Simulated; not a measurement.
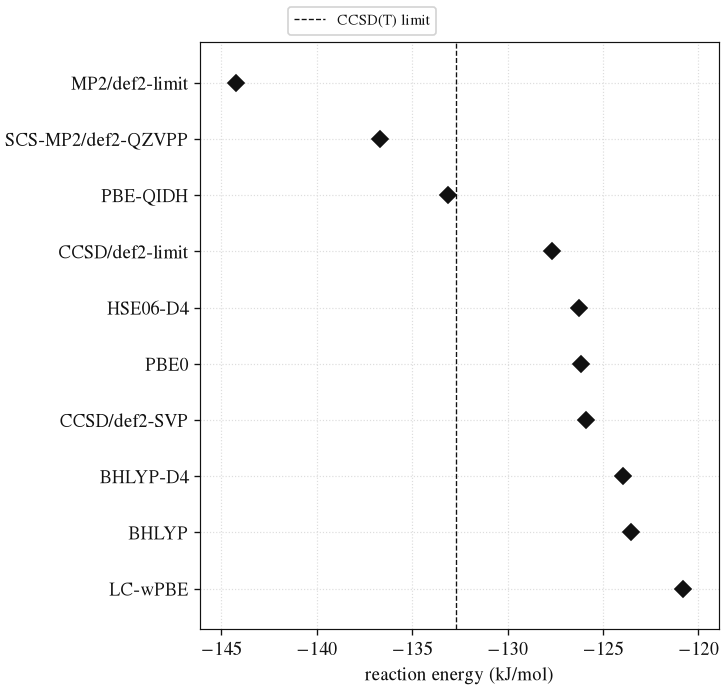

Electronic reaction energy of CH₈BFSi₂ (C[SiH](F)B[SiH3]) + CH₄Se (C[SeH]) → CH₇BSeSi (C[Se]B[SiH3]) + CH₅FSi (C[SiH2]F) (SMILES in brackets) at several levels (functionals in def2-TZVPP unless a basis is named), isolated molecules at PBE0-D4 triple-zeta geometries, minima by their frequencies, no zero-point or thermal terms. The line is frozen-core CCSD(T) at the basis limit (MP2 extrapolated from triple and quadruple zeta, plus CCSD(T) less MP2 in a smaller set). PBE-QIDH holds a correlation term that converges slowly with the basis, so part of the distance to the limit is basis error. No dispersion term is added to PBE-QIDH, PBE0, BHLYP and LC-wPBE. The distance of SCS-MP2/def2-QZVPP and CCSD/def2-SVP to the limit includes basis error.

> Which level comes closest to the line (CCSD(T) limit), and which misses most?

Closest PBE-QIDH (−133.1 kJ/mol), against −132.7 kJ/mol; farthest LC-wPBE (−120.8 kJ/mol).

> What do zero-point energy and temperature add?

Zero-point change 5.2 kJ/mol; at 298.15 K and 1 bar the CCSD(T) limit plus thermal terms gives an enthalpy of reaction of −129.4 and a free energy of −124.9 kJ/mol (harmonic PBE0-D4 modes, ideal gas).

Caveats: no scalar relativity up to krypton; outer-core shells are correlated without core-valence functions, which makes the correlated values less sure; one conformer of each flexible molecule.
